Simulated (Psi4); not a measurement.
## CH$_{4}$FSi: single-point calculation

System: CH$_{4}$FSi, multiplicity 2.
Method: wB97M-V/def2-TZVP, UKS (Psi4 1.11).

The geometry comes from this level: PBE0-D4/def2-TZVP.

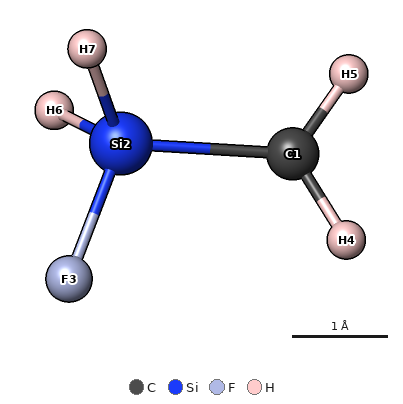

*The input geometry (ball-and-stick view, seen at a tilt; atoms are numbered from 1 in the order of the input).*

Bond lengths as drawn: C–H 1.09 Å, C–Si 1.83 Å, F–Si 1.60 Å and H–Si 1.49 Å.

Input file (job.dat)
```
memory 1600 MB

molecule m {
  0 2
  C     -0.871900     0.281100    -0.615800
  Si     0.588600    -0.157300     0.392500
  F      0.652600    -1.749500     0.550500
  H     -1.536000    -0.466000    -1.038500
  H     -1.136000     1.310700    -0.837900
  H      0.509900     0.430600     1.755300
  H      1.854000     0.282500    -0.251700
  symmetry c1
}

set {
  basis                def2-TZVP
  reference            uks
  puream               true
  scf_type             df
  dft_radial_points    99
  dft_spherical_points 590
  df_basis_scf         def2-universal-jfit
  maxiter              100
}

energy('wb97m-v')
```

Hardware: 1 thread of Intel Xeon @ 2.50GHz (Skylake/Cascade Lake), 160 GiB of memory available, shared host.

Run as:
```bash
psi4 -i job.dat -o job.out -n 1
```

Log
```
Psi4 1.11 release

   => Loading Basis Set <=

    Name: DEF2-TZVP
    Role: ORBITAL
    Keyword: BASIS

         ---------------------------------------------------------
                                   SCF
                              UKS Reference
                        1 Threads,   1525 MiB Core
         ---------------------------------------------------------

  ==> Geometry <==

    Molecular point group: c1
    Full point group: C1

    Geometry (in Angstrom), charge = 0, multiplicity = 2:

       Center              X                  Y                   Z               Mass
    ------------   -----------------  -----------------  -----------------  -----------------
         C           -1.159048606738     0.800018201656    -0.832828707481    12.000000000000
         SI           0.301451393262     0.361618201656     0.175471292519    27.976926534650
         F            0.365451393262    -1.230581798344     0.333471292519    18.998403162730
         H           -1.823148606738     0.052918201656    -1.255528707481     1.007825032230
         H           -1.423148606738     1.829618201656    -1.054928707481     1.007825032230
         H            0.222751393262     0.949518201656     1.538271292519     1.007825032230
         H            1.566851393262     0.801418201656    -0.468728707481     1.007825032230

  Running in c1 symmetry.

  Rotational constants: A =      0.71334  B =      0.24051  C =      0.19196 [cm^-1]
  Rotational constants: A =  21385.41279  B =   7210.30811  C =   5754.82592 [MHz]
  Nuclear repulsion =  107.849747886844682

  Charge       = 0
  Multiplicity = 2
  Electrons    = 33
  Nalpha       = 17
  Nbeta        = 16

  ==> Algorithm <==

  SCF Algorithm Type is DF.
  DIIS enabled.
  MOM disabled.
  Fractional occupation disabled.
  Guess Type is SAD.
  Energy threshold   = 1.00e-06
  Density threshold  = 1.00e-06
  Integral threshold = 1.00e-12

  ==> Primary Basis <==

  Basis Set: DEF2-TZVP
    Blend: DEF2-TZVP
    Number of shells: 51
    Number of basis functions: 123
    Number of Cartesian functions: 138
    Spherical Harmonics?: true
    Max angular momentum: 3

  ==> DFT Potential <==

   => LibXC <=

    Version 7.1.2

   => Composite Functional: WB97M-V <=

    wB97M-V Hyb-GGA Exchange-Correlation Functional

    Deriv               =              1
    GGA                 =           TRUE
    Meta                =           TRUE

    Exchange Hybrid     =           TRUE
    MP2 Hybrid          =          FALSE

   => Exchange-Correlation Functionals <=

    1.0000   wB97M-V exchange-correlation functional

   => Exact (HF) Exchange <=

    0.8500            HF,LR [omega = 0.3000]
    0.1500               HF

   => LibXC Density Thresholds  <==

    XC_HYB_MGGA_XC_WB97M_V:  1.00E-13

   => VV10 Non-Local Parameters <=

    VV10 B              =     6.0000E+00
    VV10 C              =     1.0000E-02

   => Molecular Quadrature <=

    Radial Scheme          =       TREUTLER
    Pruning Scheme         =           NONE
    Nuclear Scheme         =       TREUTLER

    Blocking Scheme        =         OCTREE
    BS radius alpha        =              1
    Pruning alpha          =              1
    Radial Points          =             99
    Spherical Points       =            590
    Total Points           =         391520
    Total Blocks           =           2806
    Max Points             =            256
    Max Functions          =            121
    Weights Tolerance      =       1.00E-15

   => Loading Basis Set <=

    Name: DEF2-UNIVERSAL-JFIT
    Role: JKFIT
    Keyword: DF_BASIS_SCF

  ==> Integral Setup <==

  DFHelper Memory: AOs need 0.068 GiB; user supplied 0.068 GiB.
  SCF_SUBTYPE=INCORE selected. In-core MEM_DF algorithm will be used.
  Using in-core AOs.

  ==> MemDFJK: Density-Fitted J/K Matrices <==

    J tasked:                   Yes
    K tasked:                   Yes
    wK tasked:                  Yes
    Omega:                3.000E-01
    Memory [MiB]:                69
    Algorithm:                 Core
    Schwarz Cutoff:           1E-12
    Mask sparsity (%):       1.0972
    Fitting Condition:        1E-10

   => Auxiliary Basis Set <=

  Basis Set: DEF2-UNIVERSAL-JFIT
    Blend: DEF2-UNIVERSAL-JFIT
    Number of shells: 67
    Number of basis functions: 193
    Number of Cartesian functions: 233
    Spherical Harmonics?: true
    Max angular momentum: 4

  Cached 33.4% of DFT collocation blocks in 0.882 [GiB].

  Minimum eigenvalue in the overlap matrix is 1.6960930322E-03.
  Reciprocal condition number of the overlap matrix is 2.7761323374E-04.
    Using symmetric orthogonalization.

  ==> Pre-Iterations <==

  SCF Guess: Superposition of Atomic Densities via on-the-fly atomic UHF (no occupation information).

   -------------------------
    Irrep   Nso     Nmo
   -------------------------
     A        123     123
   -------------------------
    Total     123     123
   -------------------------

  ==> Iterations <==

                           Total Energy        Delta E     RMS |[F,P]|

   @DF-UKS iter SAD:  -428.81164365356483   -4.28812e+02   0.00000e+00
   @DF-UKS iter   1:  -429.43496537662685   -6.23322e-01   4.63043e-03 DIIS/ADIIS
   @DF-UKS iter   2:  -429.49036670182767   -5.54013e-02   4.08002e-03 DIIS/ADIIS
   @DF-UKS iter   3:  -429.58405482829494   -9.36881e-02   5.90568e-04 DIIS/ADIIS
   @DF-UKS iter   4:  -429.58668465378167   -2.62983e-03   2.48840e-04 DIIS/ADIIS
   @DF-UKS iter   5:  -429.58765858784977   -9.73934e-04   6.75396e-05 DIIS
   @DF-UKS iter   6:  -429.58779466716072   -1.36079e-04   2.53989e-05 DIIS
   @DF-UKS iter   7:  -429.58782375847750   -2.90913e-05   6.11929e-06 DIIS
   @DF-UKS iter   8:  -429.58782493440003   -1.17592e-06   1.82656e-06 DIIS
   @DF-UKS iter   9:  -429.58782502155219   -8.71522e-08   5.13641e-07 DIIS
  Energy and wave function converged.

  ==> Post-Iterations <==

   Electrons on quadrature grid:
      Nalpha   =   17.0000002181 ; deviation = 2.181e-07
      Nbeta    =   16.0000002694 ; deviation = 2.694e-07
      Ntotal   =   33.0000004874 ; deviation = 4.874e-07

   @Spin Contamination Metric:   3.309434150E-03
   @S^2 Expected:                7.500000000E-01
   @S^2 Observed:                7.533094342E-01
   @S   Expected:                5.000000000E-01
   @S   Observed:                5.000000000E-01

    Orbital Energies [Eh]
    ---------------------

    Alpha Occupied:

       1A    -66.444034     2A    -24.888496     3A    -10.363284
       4A     -5.437991     5A     -3.738226     6A     -3.734506
       7A     -3.732255     8A     -1.316233     9A     -0.820550
      10A     -0.662841    11A     -0.570012    12A     -0.558453
      13A     -0.552235    14A     -0.528241    15A     -0.451856
      16A     -0.446400    17A     -0.342584

    Alpha Virtual:

      18A      0.072347    19A      0.103541    20A      0.141697
      21A      0.145695    22A      0.164797    23A      0.174531
      24A      0.224069    25A      0.255898    26A      0.270473
      27A      0.306294    28A      0.309775    29A      0.315536
      30A      0.334177    31A      0.336504    32A      0.392618
      33A      0.393660    34A      0.451167    35A      0.467106
      36A      0.529845    37A      0.564115    38A      0.577600
      39A      0.611864    40A      0.635112    41A      0.721742
      42A      0.769432    43A      0.770047    44A      0.784785
      45A      0.869825    46A      0.926687    47A      0.985660
      48A      1.002670    49A      1.027378    50A      1.056037
      51A      1.079330    52A      1.106183    53A      1.108286
      54A      1.148632    55A      1.196441    56A      1.236628
      57A      1.248120    58A      1.324232    59A      1.335673
      60A      1.347572    61A      1.412322    62A      1.429368
      63A      1.538367    64A      1.558486    65A      1.653391
      66A      1.660205    67A      1.686035    68A      1.859330
      69A      1.883289    70A      1.906913    71A      1.963027
      72A      1.973462    73A      1.979416    74A      2.041178
      75A      2.120541    76A      2.183519    77A      2.213471
      78A      2.269906    79A      2.358952    80A      2.378181
      81A      2.471077    82A      2.524823    83A      2.593818
      84A      2.598887    85A      2.669770    86A      2.675470
      87A      2.752765    88A      2.792388    89A      2.816382
      90A      2.966210    91A      3.062116    92A      3.122622
      93A      3.156287    94A      3.255319    95A      3.309298
      96A      3.345221    97A      3.373224    98A      3.457424
      99A      3.476461   100A      3.498718   101A      3.564493
     102A      3.826348   103A      4.131516   104A      4.150557
     105A      4.314799   106A      6.269728   107A      6.417045
     108A      6.533202   109A      7.005822   110A      7.006583
     111A      7.019576   112A      7.026973   113A      7.052994
     114A      7.078333   115A      7.286284   116A      8.467021
     117A      8.479136   118A      8.713507   119A      8.740177
     120A      8.905395   121A     11.549737   122A     22.236475
     123A     57.444282

    Beta Occupied:

       1A    -66.444263     2A    -24.888600     3A    -10.351016
       4A     -5.438198     5A     -3.738419     6A     -3.734872
       7A     -3.732456     8A     -1.316405     9A     -0.785813
      10A     -0.658726    11A     -0.565941    12A     -0.557058
      13A     -0.548445    14A     -0.518352    15A     -0.437854
      16A     -0.434205

    Beta Virtual:

      17A     -0.025872    18A      0.073172    19A      0.105634
      20A      0.145077    21A      0.149364    22A      0.168674
      23A      0.185186    24A      0.224471    25A      0.256407
      26A      0.271618    27A      0.305411    28A      0.316251
      29A      0.319166    30A      0.335102    31A      0.354172
      32A      0.392097    33A      0.403544    34A      0.456730
      35A      0.472030    36A      0.550614    37A      0.574868
      38A      0.581143    39A      0.619992    40A      0.644663
      41A      0.724703    42A      0.770352    43A      0.772488
      44A      0.809604    45A      0.897173    46A      0.934929
      47A      0.992807    48A      1.024733    49A      1.030881
      50A      1.060075    51A      1.083776    52A      1.106154
      53A      1.113965    54A      1.151383    55A      1.201601
      56A      1.251084    57A      1.253667    58A      1.335305
      59A      1.356939    60A      1.365828    61A      1.420093
      62A      1.433722    63A      1.557953    64A      1.569718
      65A      1.673231    66A      1.695069    67A      1.715613
      68A      1.873116    69A      1.914039    70A      1.916085
      71A      1.973449    72A      1.986710    73A      1.989808
      74A      2.051268    75A      2.135202    76A      2.201539
      77A      2.218720    78A      2.286525    79A      2.374843
      80A      2.386079    81A      2.488343    82A      2.547913
      83A      2.597186    84A      2.612644    85A      2.679596
      86A      2.695520    87A      2.758817    88A      2.819648
      89A      2.831641    90A      3.050548    91A      3.136288
      92A      3.195185    93A      3.232602    94A      3.317106
      95A      3.385330    96A      3.403314    97A      3.415794
      98A      3.461077    99A      3.500315   100A      3.536549
     101A      3.620574   102A      3.828407   103A      4.151070
     104A      4.207623   105A      4.392855   106A      6.270326
     107A      6.417132   108A      6.536917   109A      7.005701
     110A      7.006468   111A      7.019505   112A      7.026889
     113A      7.052907   114A      7.078412   115A      7.286436
     116A      8.466818   117A      8.478930   118A      8.713306
     119A      8.739938   120A      8.905309   121A     11.551314
     122A     22.249540   123A     57.444187

    Final Occupation by Irrep:
              A
    DOCC [    16 ]
    SOCC [     1 ]
    NA   [    17 ]
    NB   [    16 ]

  @DF-UKS Final Energy:  -429.58782502155219

   => Energetics <=

    Nuclear Repulsion Energy =            107.8497478868446819
    One-Electron Energy =                -808.4268592417921582
    Two-Electron Energy =                 299.2192328327739119
    DFT Exchange-Correlation Energy =     -28.3659839490057237
    Empirical Dispersion Energy =           0.0000000000000000
    VV10 Nonlocal Energy =                  0.1360374496270371
    Total Energy =                       -429.5878250215521916

  UHF NO Occupations:
  HONO-2 :   15  A 1.9996598
  HONO-1 :   16  A 1.9992512
  HONO-0 :   17  A 1.0000000
  LUNO+0 :   18  A 0.0007488
  LUNO+1 :   19  A 0.0003402
  LUNO+2 :   20  A 0.0003224
  LUNO+3 :   21  A 0.0002287

Computation Completed

Properties will be evaluated at   0.000000,   0.000000,   0.000000 [a0]

Properties computed using the SCF density matrix

 Multipole Moments:

 ------------------------------------------------------------------------------------
     Multipole            Electronic (a.u.)      Nuclear  (a.u.)        Total (a.u.)
 ------------------------------------------------------------------------------------

 L = 1.  Multiply by 2.5417464519 to convert [e a0] to [Debye]
 Dipole X            :          1.4268757           -1.7037847           -0.2769090
 Dipole Y            :         -4.0313997            4.5750282            0.5436285
 Dipole Z            :          1.2484848           -1.4740759           -0.2255910
 Magnitude           :                                                    0.6504628

 ------------------------------------------------------------------------------------

	total time  =        178 seconds =       2.97 minutes

    Psi4 run time: 0:02:57.87
```

Summary

- outcome: converged
- total energy: −429.587825 hartree
- basis functions: 123
- ⟨S²⟩: 0.753
- dipole moment: 1.65 D
- wall time: 3 min
- peak memory: 1.2 GiB

These settings are looser than, or depart from, a standard set-up, so the numbers are not reference values for this system. Further notes kept with the run: Coulomb fitting set used for exchange.
